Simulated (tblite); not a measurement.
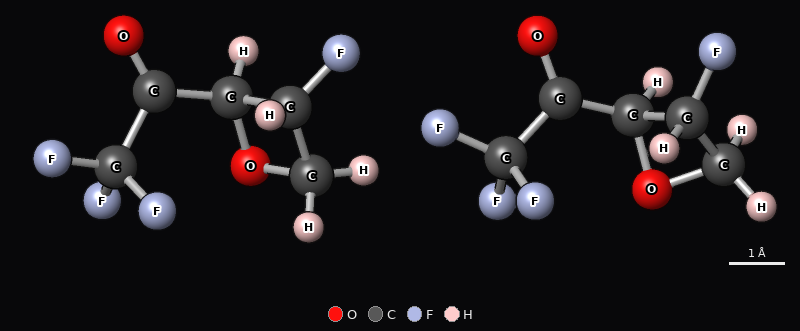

Two geometries of C5H4F4O2, drawn at one scale. One is the start of a relaxation, the other its converged end. Style: ball-and-stick. Shown face on.

Computed with tblite 0.8.0, GFN2-xTB geometry optimisation, gas phase. 

Which geometry has the lower energy?

Answer. The left one is the relaxed one. The energy falls by 33.9 kcal/mol in 78 geometry steps. The largest move after the best rigid fit is that of an H atom, 1.09 Å. Largest moves by element: H 1.09 Å, F 0.65 Å, O 0.63 Å, C 0.34 Å. Among the contacts that change: C–F 1.405 → 1.332 Å, C–C 1.440 → 1.504 Å, C–C 1.496 → 1.560 Å, C–O 1.233 → 1.194 Å. Bond angles that change, for instance: C–C–H 120.1° → 109.5°, F–C–H 116.9° → 107.8°, C–O–C 84.3° → 93.2°. Groups turn about C–O by about 35°, C–C by about 35°, C–C by about 35°.

Timing: the GFN2-xTB geometry optimisation behind this (15 atoms in its input) took 0.88 s of wall time on one thread of Arm Neoverse N1, with a peak memory of 0.18 GiB. The host was shared with other jobs.
